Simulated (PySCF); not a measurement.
# CH₉NOSi₂: core binding energies at several levels of theory

How much do the core binding energies of CH₉NOSi₂ (`CN([SiH3])[SiH2]O`) depend on the level of theory, and what does each level cost?

Computed with PySCF 2.14.0, with density-fitted response routines of our own, on a single molecule in the gas phase. Atoms count from 0, in the outputs and in this text.

## (1) The starting structure

14 atoms, charge 0, multiplicity 1; geometry from: GFN2-xTB. The atoms were then displaced at random by about 0.01 Å, so the start is not that level's minimum.

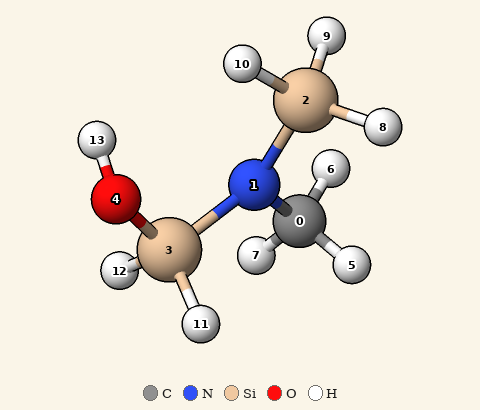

As it starts; carbon grey, nitrogen blue, silicon light orange, oxygen red, hydrogen white, atoms numbered; sticks join atoms by distance.

## (2) Relaxing the molecule at PBE0-D3(BJ)/def2-SVP

What the job is given:

```
{"job": {"xc": "PBE0", "basis": "def2-SVP", "d3": "d3bj", "grid": 1, "shake": 0.01, "kind": "geom"}, "charge": 0, "multiplicity": 1}
C     -1.030890    -1.344150     0.244900
N     -0.190030    -0.172420     0.393780
Si    -1.006580     1.344480     0.652220
Si     1.484050    -0.374070    -0.160070
O      2.369290     0.890620     0.220790
H     -1.467730    -1.373370    -0.773250
H     -1.873430    -1.265680     0.943270
H     -0.479780    -2.230210     0.425230
H     -1.754150     1.785400    -0.496370
H     -1.905060     1.123040     1.796590
H      0.024810     2.329760     1.014560
H      1.594470    -0.400370    -1.602090
H      1.895380    -1.588180     0.492230
H      2.332510     1.260050     1.120480
```

The run is started by

```bash
$ OMP_NUM_THREADS=1 python probes_run.py task.json out
```

This one command runs all jobs of the session in turn.

Output:

```text
step   0  E = -751.79119149  max force = 0.047715
step   1  E = -751.80204727  max force = 0.006909
step   2  E = -751.80237274  max force = 0.002820
step   3  E = -751.80246290  max force = 0.001507
step   4  E = -751.80254333  max force = 0.002319
step   5  E = -751.80267814  max force = 0.003480
step   6  E = -751.80286595  max force = 0.004419
step   7  E = -751.80310412  max force = 0.004331
step   8  E = -751.80335448  max force = 0.002698
step   9  E = -751.80369842  max force = 0.002767
step  10  E = -751.80378600  max force = 0.001255
step  11  E = -751.80389088  max force = 0.001087
step  12  E = -751.80402501  max force = 0.000988
step  13  E = -751.80411044  max force = 0.001192
step  14  E = -751.80426112  max force = 0.001107
step  15  E = -751.80436178  max force = 0.000995
step  16  E = -751.80442776  max force = 0.000936
step  17  E = -751.80449658  max force = 0.000631
step  18  E = -751.80449974  max force = 0.000492
step  19  E = -751.80449785  max force = 0.000306
optimisation converged
```

It took 2.1 min on 1 thread of Arm Neoverse V1, shared host; peak memory 0.49 GiB.

Relaxation path:

```tsv
step	energy from step 0 (eV)	largest force component (eV/Å)
0	0.0000	2.4536
1	-0.2954	0.3553
2	-0.3043	0.1450
3	-0.3067	0.0775
4	-0.3089	0.1192
5	-0.3126	0.1789
6	-0.3177	0.2272
7	-0.3242	0.2227
8	-0.3310	0.1387
9	-0.3403	0.1423
10	-0.3427	0.0645
11	-0.3456	0.0559
12	-0.3492	0.0508
13	-0.3515	0.0613
14	-0.3556	0.0569
15	-0.3584	0.0512
16	-0.3602	0.0481
17	-0.3620	0.0324
18	-0.3621	0.0253
19	-0.3621	0.0157
```

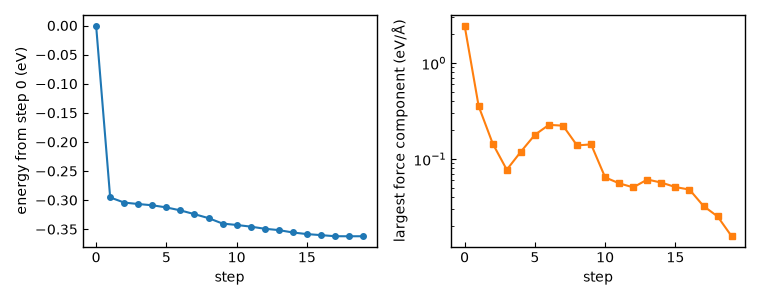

Energy and force, step by step.

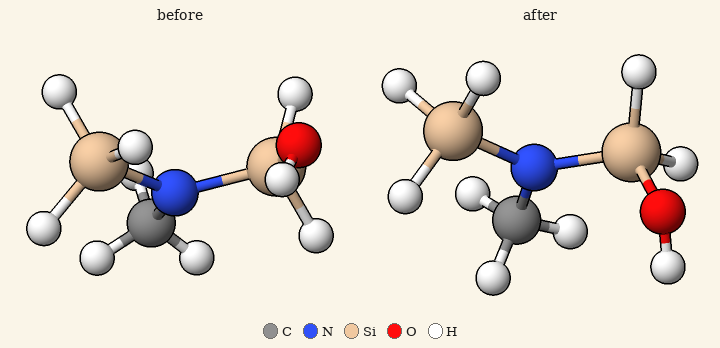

The geometry before (left) and after (right).

Close pairs (by a distance rule), those that changed most:

```tsv
bond	before (Å)	after (Å)	change (Å)
Si3–O4	1.590	1.666	+0.076
Si3–H12	1.438	1.496	+0.058
Si2–H8	1.440	1.497	+0.058
C0–H7	1.059	1.102	+0.043
Si3–H11	1.446	1.483	+0.037
N1–Si3	1.775	1.739	-0.036
Si2–H9	1.472	1.498	+0.027
Si2–H10	1.472	1.491	+0.019
```

The final coordinates are the input of the step that follows.

```tsv
at the end point	value
point group (found at 0.08 Å tolerance)	C1
rotational constants (GHz, main isotopes)	4.459, 1.946, 1.592
dipole moment (D)	2.14
```

## (3) Core-electron binding energies: SCAN, X2C

What the job is given:

```
{"job": {"kind": "xps"}, "charge": 0, "multiplicity": 1}
C     -0.915703    -1.316165     0.360162
N     -0.217977    -0.061186     0.110384
Si    -1.174424     1.398787     0.222130
Si     1.509252    -0.036491    -0.088905
O      2.383569     0.251535     1.300128
H     -1.829552    -1.398384    -0.254423
H     -1.218599    -1.433667     1.417356
H     -0.278346    -2.176435     0.100810
H     -2.307270     1.350588    -0.755663
H     -1.773896     1.561203     1.585739
H     -0.287054     2.559342    -0.073968
H      1.885785     1.086028    -0.982641
H      1.863218    -1.377130    -0.650971
H      2.353087    -0.425793     1.981833
```

Level: delta-SCF UKS SCAN, pcX-2 on the ionised atom, pcseg-1 elsewhere, spin-free X2C.

Output:

```text
ground state, core basis on atom 0 (C), 154 functions
  cycle   1  E = -753.49871703  |g| = 7.81e-01
  cycle   2  E = -753.19860763  |g| = 1.42e+00
  cycle   3  E = -753.61832686  |g| = 1.10e-01
  cycle   4  E = -753.62024690  |g| = 6.81e-02
  cycle   5  E = -753.62122485  |g| = 2.08e-02
  cycle   6  E = -753.62132144  |g| = 5.87e-03
  cycle   7  E = -753.62132878  |g| = 1.46e-03
  cycle   8  E = -753.62132970  |g| = 2.88e-04
  E(ground) = -753.69481496 Eh
hole in C 1s of atom 0
  cycle   1  E = -742.33930811  |g| = 1.50e+00
  cycle   2  E = -741.38466931  |g| = 1.98e+00
  cycle   3  E = -742.83075775  |g| = 3.93e-01
  cycle   4  E = -742.86324045  |g| = 2.95e-01
  cycle   5  E = -742.89587991  |g| = 8.10e-02
  cycle   6  E = -742.89843011  |g| = 1.49e-02
  cycle   7  E = -742.89854120  |g| = 6.65e-03
  cycle   8  E = -742.89856433  |g| = 4.37e-03
  cycle   9  E = -742.89857653  |g| = 1.72e-03
  cycle  10  E = -742.89857893  |g| = 4.78e-04
  E(ion) = -742.97072376 Eh   <S^2> = 0.7716   hole on atom = 1.000   binding energy = 291.817 eV
ground state, core basis on atom 1 (N), 154 functions
  cycle   1  E = -753.63801756  |g| = 7.35e-02
  cycle   2  E = -753.63801192  |g| = 1.93e-02
  cycle   3  E = -753.63800584  |g| = 2.02e-02
  cycle   4  E = -753.63810446  |g| = 2.34e-03
  cycle   5  E = -753.63810488  |g| = 7.89e-04
  cycle   6  E = -753.63810446  |g| = 1.23e-04
  E(ground) = -753.70993716 Eh
hole in N 1s of atom 1
  cycle   1  E = -738.06206629  |g| = 1.88e+00
  cycle   2  E = -737.10916942  |g| = 2.26e+00
  cycle   3  E = -738.70138651  |g| = 4.82e-01
  cycle   4  E = -738.74687978  |g| = 3.31e-01
  cycle   5  E = -738.78652408  |g| = 9.34e-02
  cycle   6  E = -738.78993864  |g| = 8.90e-03
  cycle   7  E = -738.78997649  |g| = 4.38e-03
  cycle   8  E = -738.78998582  |g| = 1.29e-03
  cycle   9  E = -738.78998683  |g| = 4.79e-04
  E(ion) = -738.85981224 Eh   <S^2> = 0.7657   hole on atom = 1.000   binding energy = 404.092 eV
ground state, core basis on atom 2 (Si), 165 functions
  cycle   1  E = -753.71885276  |g| = 2.88e-01
  cycle   2  E = -753.71885958  |g| = 4.72e-02
  cycle   3  E = -753.71865230  |g| = 4.89e-02
  cycle   4  E = -753.71905132  |g| = 1.62e-02
  cycle   5  E = -753.71911072  |g| = 1.89e-03
  cycle   6  E = -753.71911291  |g| = 5.30e-04
  cycle   7  E = -753.71911154  |g| = 8.18e-05
  E(ground) = -753.75111900 Eh
hole in Si 1s of atom 2
  cycle   1  E = -684.78690516  |g| = 4.35e+00
  cycle   2  E = -684.34207409  |g| = 2.34e+00
  cycle   3  E = -685.14966185  |g| = 1.10e+00
  cycle   4  E = -685.78019521  |g| = 4.05e-01
  cycle   5  E = -685.80780237  |g| = 2.74e-01
  cycle   6  E = -685.84034737  |g| = 5.96e-02
  cycle   7  E = -685.84158498  |g| = 3.27e-02
  cycle   8  E = -685.84207374  |g| = 6.61e-03
  cycle   9  E = -685.84209438  |g| = 1.43e-03
  cycle  10  E = -685.84209585  |g| = 5.44e-04
  cycle  11  E = -685.84209494  |g| = 1.48e-04
  E(ion) = -685.88187533 Eh   <S^2> = 0.7523   hole on atom = 1.000   binding energy = 1846.816 eV
hole in Si 2p of atom 2
  cycle   1  E = -749.44683922  |g| = 1.23e+00
  cycle   2  E = -749.20883630  |g| = 1.17e+00
  cycle   3  E = -749.70599879  |g| = 3.44e-01
  cycle   4  E = -749.76019424  |g| = 1.48e-01
  cycle   5  E = -749.76703269  |g| = 5.88e-02
  cycle   6  E = -749.76865168  |g| = 1.10e-02
  cycle   7  E = -749.76868706  |g| = 7.05e-03
  cycle   8  E = -749.76871075  |g| = 2.43e-03
  cycle   9  E = -749.76871118  |g| = 4.83e-04
  E(ion) = -749.81178452 Eh   <S^2> = 0.7519   hole on atom = 1.003   binding energy = 107.195 eV
  2p3/2 = 106.969 eV   2p1/2 = 107.592 eV
ground state, core basis on atom 3 (Si), 165 functions
  cycle   1  E = -753.72705999  |g| = 2.91e-01
  cycle   2  E = -753.72720833  |g| = 5.58e-02
  cycle   3  E = -753.72728186  |g| = 4.35e-02
  cycle   4  E = -753.72758844  |g| = 1.39e-02
  cycle   5  E = -753.72762525  |g| = 1.81e-03
  cycle   6  E = -753.72762701  |g| = 3.07e-04
  E(ground) = -753.75992780 Eh
hole in Si 1s of atom 3
  cycle   1  E = -684.78270745  |g| = 4.35e+00
  cycle   2  E = -684.75995666  |g| = 2.21e+00
  cycle   3  E = -685.40634794  |g| = 8.79e-01
  cycle   4  E = -685.77078595  |g| = 3.69e-01
  cycle   5  E = -685.82078980  |g| = 1.53e-01
  cycle   6  E = -685.83178993  |g| = 4.07e-02
  cycle   7  E = -685.83202404  |g| = 3.43e-02
  cycle   8  E = -685.83248310  |g| = 6.32e-03
  cycle   9  E = -685.83250340  |g| = 2.15e-03
  cycle  10  E = -685.83250499  |g| = 4.13e-04
  E(ion) = -685.87208916 Eh   <S^2> = 0.7521   hole on atom = 1.000   binding energy = 1847.322 eV
hole in Si 2p of atom 3
  cycle   1  E = -749.44646042  |g| = 1.24e+00
  cycle   2  E = -749.26702324  |g| = 1.16e+00
  cycle   3  E = -749.70124714  |g| = 3.57e-01
  cycle   4  E = -749.75701189  |g| = 1.46e-01
  cycle   5  E = -749.76532705  |g| = 5.16e-02
  cycle   6  E = -749.76649611  |g| = 2.16e-02
  cycle   7  E = -749.76667287  |g| = 7.89e-03
  cycle   8  E = -749.76669392  |g| = 2.17e-03
  cycle   9  E = -749.76669681  |g| = 4.79e-04
  E(ion) = -749.80982824 Eh   <S^2> = 0.7519   hole on atom = 1.003   binding energy = 107.488 eV
  2p3/2 = 107.294 eV   2p1/2 = 107.918 eV
ground state, core basis on atom 4 (O), 154 functions
  cycle   1  E = -753.65398974  |g| = 1.00e-01
  cycle   2  E = -753.65332412  |g| = 7.58e-02
  cycle   3  E = -753.65373350  |g| = 6.00e-02
  cycle   4  E = -753.65435434  |g| = 6.55e-03
  cycle   5  E = -753.65436615  |g| = 1.94e-03
  cycle   6  E = -753.65436572  |g| = 3.21e-04
  E(ground) = -753.72520866 Eh
hole in O 1s of atom 4
  cycle   1  E = -733.05340458  |g| = 2.22e+00
  cycle   2  E = -731.31174111  |g| = 2.51e+00
  cycle   3  E = -733.57711105  |g| = 7.81e-01
  cycle   4  E = -733.71242824  |g| = 5.66e-01
  cycle   5  E = -733.85939058  |g| = 1.45e-01
  cycle   6  E = -733.86899185  |g| = 1.89e-02
  cycle   7  E = -733.86916490  |g| = 7.98e-03
  cycle   8  E = -733.86919630  |g| = 2.73e-03
  cycle   9  E = -733.86920052  |g| = 9.66e-04
  cycle  10  E = -733.86920177  |g| = 2.58e-04
  E(ion) = -733.94059931 Eh   <S^2> = 0.7618   hole on atom = 1.000   binding energy = 538.367 eV
```

Run time: 49 s. Hardware: 1 thread of Arm Neoverse V1, shared host; peak memory 0.65 GiB.

The holes in one table. −ε is the ground-state orbital energy:

```tsv
hole	stands for	environment	ΔSCF (eV; 2p as the shell's mean)	−ε (eV)	⟨S²⟩
C1s on C0	C0	methyl carbon bonded to N	291.82	274.6	0.772
N1s on N1	N1	nitrogen bonded to C, 2 Si	404.09	385.7	0.766
Si1s on Si2	Si2	silicon bonded to N, 3 H	1846.82	1793.5	0.752
Si2p on Si2	Si2	silicon bonded to N, 3 H	107.18	96.3	0.752
Si1s on Si3	Si3	silicon bonded to N, O, 2 H	1847.32	1793.9	0.752
Si2p on Si3	Si3	silicon bonded to N, O, 2 H	107.50	96.6	0.752
O1s on O4	O4	oxygen bonded to Si, H	538.37	516.6	0.762
```

With the spin-orbit splitting: Si2 2p3/2 106.97, 2p1/2 107.59 eV; Si3 2p3/2 107.29, 2p1/2 107.92 eV. The table gives each 2p level as the mean over the whole 2p shell (two parts 2p3/2, one part 2p1/2), which differs a little from the single hole in the log.

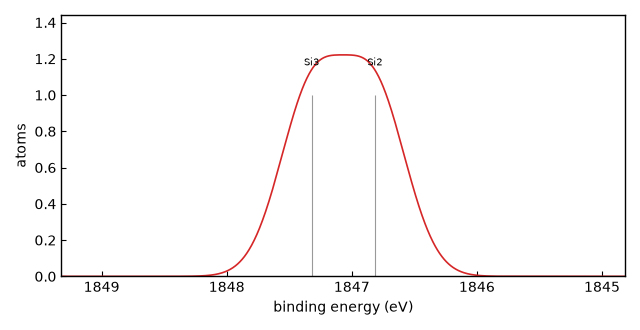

The Si1s photoelectron lines, weighted by the number of atoms. Lines are broadened to a width of 0.60 eV (Gaussian).

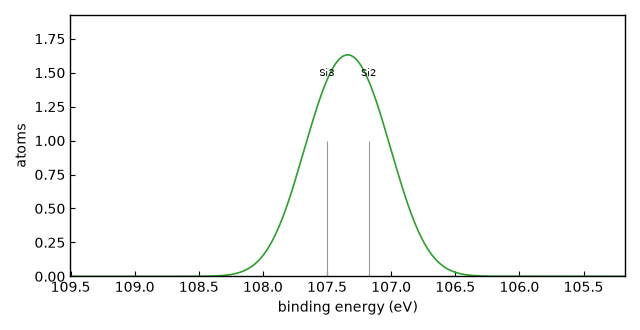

The Si2p photoelectron lines, weighted by the number of atoms. Lines are broadened to a width of 0.60 eV (Gaussian).

## (4) X-ray photoelectron lines: B3LYP, X2C

Settings changed since step 3:

```diff
@@ -1,2 +1,2 @@
-{"job": {"kind": "xps"}, "charge": 0, "multiplicity": 1}
+{"job": {"kind": "xps", "xc": "B3LYP"}, "charge": 0, "multiplicity": 1}
 C     -0.915703    -1.316165     0.360162
```

Level: delta-SCF UKS B3LYP, pcX-2 on the ionised atom, pcseg-1 elsewhere, spin-free X2C.

Output:

```text
ground state, core basis on atom 0 (C), 154 functions
  cycle   1  E = -753.64327133  |g| = 7.64e-01
  cycle   2  E = -753.42894186  |g| = 1.28e+00
  cycle   3  E = -753.75529637  |g| = 8.07e-02
  cycle   4  E = -753.75619479  |g| = 5.22e-02
  cycle   5  E = -753.75675637  |g| = 1.35e-02
  cycle   6  E = -753.75679607  |g| = 3.68e-03
  cycle   7  E = -753.75679787  |g| = 6.17e-04
  cycle   8  E = -753.75679804  |g| = 1.03e-04
  E(ground) = -753.75715935 Eh
hole in C 1s of atom 0
  cycle   1  E = -742.47851255  |g| = 1.51e+00
  cycle   2  E = -741.86103821  |g| = 1.80e+00
  cycle   3  E = -742.99715304  |g| = 2.81e-01
  cycle   4  E = -743.02655152  |g| = 9.95e-02
  cycle   5  E = -743.02957168  |g| = 5.00e-02
  cycle   6  E = -743.03050480  |g| = 6.42e-03
  cycle   7  E = -743.03052854  |g| = 2.11e-03
  cycle   8  E = -743.03053193  |g| = 1.70e-03
  cycle   9  E = -743.03053276  |g| = 4.08e-04
  E(ion) = -743.03088666 Eh   <S^2> = 0.7605   hole on atom = 1.000   binding energy = 291.877 eV
ground state, core basis on atom 1 (N), 154 functions
  cycle   1  E = -753.77135847  |g| = 5.50e-02
  cycle   2  E = -753.77114121  |g| = 4.01e-02
  cycle   3  E = -753.77129869  |g| = 2.98e-02
  cycle   4  E = -753.77147802  |g| = 2.49e-03
  cycle   5  E = -753.77148092  |g| = 6.17e-04
  cycle   6  E = -753.77148250  |g| = 8.13e-05
  E(ground) = -753.77166390 Eh
hole in N 1s of atom 1
  cycle   1  E = -738.20852629  |g| = 1.89e+00
  cycle   2  E = -737.45570466  |g| = 2.18e+00
  cycle   3  E = -738.87845616  |g| = 3.64e-01
  cycle   4  E = -738.90971878  |g| = 2.15e-01
  cycle   5  E = -738.92607914  |g| = 5.65e-02
  cycle   6  E = -738.92726596  |g| = 4.85e-03
  cycle   7  E = -738.92727572  |g| = 2.51e-03
  cycle   8  E = -738.92727851  |g| = 4.91e-04
  E(ion) = -738.92742976 Eh   <S^2> = 0.7590   hole on atom = 1.000   binding energy = 403.932 eV
ground state, core basis on atom 2 (Si), 165 functions
  cycle   1  E = -753.82685445  |g| = 1.69e-01
  cycle   2  E = -753.82659070  |g| = 6.61e-02
  cycle   3  E = -753.82640997  |g| = 6.54e-02
  cycle   4  E = -753.82728501  |g| = 1.20e-02
  cycle   5  E = -753.82731216  |g| = 1.91e-03
  cycle   6  E = -753.82731250  |g| = 3.79e-04
  E(ground) = -753.82730566 Eh
hole in Si 1s of atom 2
  cycle   1  E = -684.93249681  |g| = 4.39e+00
  cycle   2  E = -685.26444124  |g| = 2.00e+00
  cycle   3  E = -685.82774308  |g| = 5.94e-01
  cycle   4  E = -685.96870382  |g| = 2.81e-01
  cycle   5  E = -686.00034501  |g| = 1.11e-01
  cycle   6  E = -686.00617586  |g| = 1.60e-02
  cycle   7  E = -686.00624130  |g| = 9.93e-03
  cycle   8  E = -686.00627818  |g| = 1.78e-03
  cycle   9  E = -686.00627841  |g| = 4.33e-04
  E(ion) = -686.00627165 Eh   <S^2> = 0.7518   hole on atom = 1.000   binding energy = 1845.504 eV
hole in Si 2p of atom 2
  cycle   1  E = -749.56227257  |g| = 1.23e+00
  cycle   2  E = -749.57983927  |g| = 9.71e-01
  cycle   3  E = -749.86951197  |g| = 1.87e-01
  cycle   4  E = -749.88296261  |g| = 1.05e-01
  cycle   5  E = -749.88736415  |g| = 3.44e-02
  cycle   6  E = -749.88792817  |g| = 7.20e-03
  cycle   7  E = -749.88794734  |g| = 2.19e-03
  cycle   8  E = -749.88794942  |g| = 6.08e-04
  cycle   9  E = -749.88795021  |g| = 2.49e-04
  E(ion) = -749.88792704 Eh   <S^2> = 0.7521   hole on atom = 1.002   binding energy = 107.196 eV
  2p3/2 = 106.975 eV   2p1/2 = 107.594 eV
ground state, core basis on atom 3 (Si), 165 functions
  cycle   1  E = -753.83515793  |g| = 1.70e-01
  cycle   2  E = -753.83538425  |g| = 4.80e-02
  cycle   3  E = -753.83557339  |g| = 2.43e-02
  cycle   4  E = -753.83566293  |g| = 6.39e-03
  cycle   5  E = -753.83566969  |g| = 9.81e-04
  cycle   6  E = -753.83567141  |g| = 1.53e-04
  E(ground) = -753.83586888 Eh
hole in Si 1s of atom 3
  cycle   1  E = -684.92783023  |g| = 4.39e+00
  cycle   2  E = -685.17781355  |g| = 2.06e+00
  cycle   3  E = -685.73814689  |g| = 7.29e-01
  cycle   4  E = -685.94680715  |g| = 3.32e-01
  cycle   5  E = -685.98972999  |g| = 1.06e-01
  cycle   6  E = -685.99495204  |g| = 2.25e-02
  cycle   7  E = -685.99508482  |g| = 1.34e-02
  cycle   8  E = -685.99515499  |g| = 1.98e-03
  cycle   9  E = -685.99515655  |g| = 5.55e-04
  cycle  10  E = -685.99515614  |g| = 1.38e-04
  E(ion) = -685.99535588 Eh   <S^2> = 0.7517   hole on atom = 1.000   binding energy = 1846.034 eV
hole in Si 2p of atom 3
  cycle   1  E = -749.56147394  |g| = 1.23e+00
  cycle   2  E = -749.52833201  |g| = 1.04e+00
  cycle   3  E = -749.85033359  |g| = 2.70e-01
  cycle   4  E = -749.87920834  |g| = 1.10e-01
  cycle   5  E = -749.88378825  |g| = 3.28e-02
  cycle   6  E = -749.88428054  |g| = 1.02e-02
  cycle   7  E = -749.88431980  |g| = 2.40e-03
  cycle   8  E = -749.88432332  |g| = 7.62e-04
  cycle   9  E = -749.88432362  |g| = 2.68e-04
  E(ion) = -749.88452980 Eh   <S^2> = 0.7522   hole on atom = 1.002   binding energy = 107.521 eV
  2p3/2 = 107.330 eV   2p1/2 = 107.950 eV
ground state, core basis on atom 4 (O), 154 functions
  cycle   1  E = -753.78798605  |g| = 6.94e-02
  cycle   2  E = -753.78785318  |g| = 4.19e-02
  cycle   3  E = -753.78794660  |g| = 3.58e-02
  cycle   4  E = -753.78816258  |g| = 3.99e-03
  cycle   5  E = -753.78816771  |g| = 9.46e-04
  cycle   6  E = -753.78816649  |g| = 1.93e-04
  E(ground) = -753.78826064 Eh
hole in O 1s of atom 4
  cycle   1  E = -733.20156978  |g| = 2.23e+00
  cycle   2  E = -732.27763139  |g| = 2.36e+00
  cycle   3  E = -733.84672953  |g| = 6.06e-01
  cycle   4  E = -733.89370312  |g| = 5.00e-01
  cycle   5  E = -734.00810917  |g| = 7.78e-02
  cycle   6  E = -734.01055904  |g| = 1.06e-02
  cycle   7  E = -734.01061308  |g| = 4.65e-03
  cycle   8  E = -734.01062522  |g| = 1.35e-03
  cycle   9  E = -734.01062709  |g| = 4.53e-04
  E(ion) = -734.01060622 Eh   <S^2> = 0.7569   hole on atom = 1.000   binding energy = 538.177 eV
```

It took 60 s on 1 thread of Arm Neoverse V1, shared host; peak memory 0.73 GiB.

Binding energies by hole, beside the orbital energy of the ground state; the difference holds orbital relaxation and, for a density functional, its self-interaction error:

```tsv
hole	stands for	environment	ΔSCF (eV; 2p as the shell's mean)	−ε (eV)	⟨S²⟩
C1s on C0	C0	methyl carbon bonded to N	291.88	278.0	0.760
N1s on N1	N1	nitrogen bonded to C, 2 Si	403.93	389.4	0.759
Si1s on Si2	Si2	silicon bonded to N, 3 H	1845.50	1803.1	0.752
Si2p on Si2	Si2	silicon bonded to N, 3 H	107.18	98.9	0.752
Si1s on Si3	Si3	silicon bonded to N, O, 2 H	1846.03	1803.4	0.752
Si2p on Si3	Si3	silicon bonded to N, O, 2 H	107.54	99.2	0.752
O1s on O4	O4	oxygen bonded to Si, H	538.18	520.8	0.757
```

With the spin-orbit splitting: Si2 2p3/2 106.97, 2p1/2 107.59 eV; Si3 2p3/2 107.33, 2p1/2 107.95 eV. The table gives each 2p level as the mean over the whole 2p shell (two parts 2p3/2, one part 2p1/2), which differs a little from the single hole in the log.

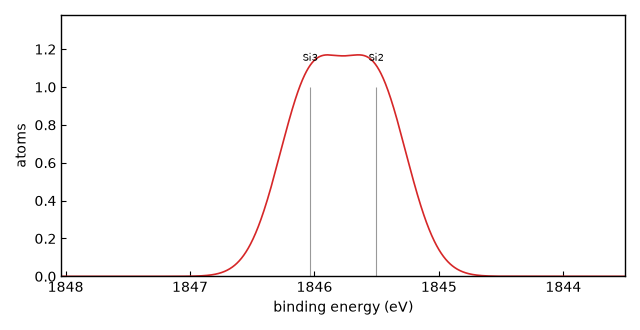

The Si1s photoelectron lines, weighted by the number of atoms. Lines are broadened to a width of 0.60 eV (Gaussian).

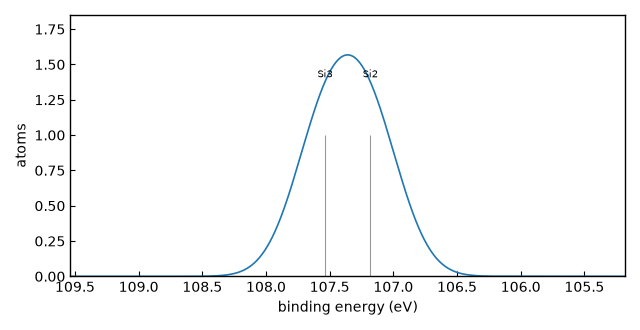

The Si2p photoelectron lines, weighted by the number of atoms. Lines are broadened to a width of 0.60 eV (Gaussian).

(Continued in part 2 of 4.)
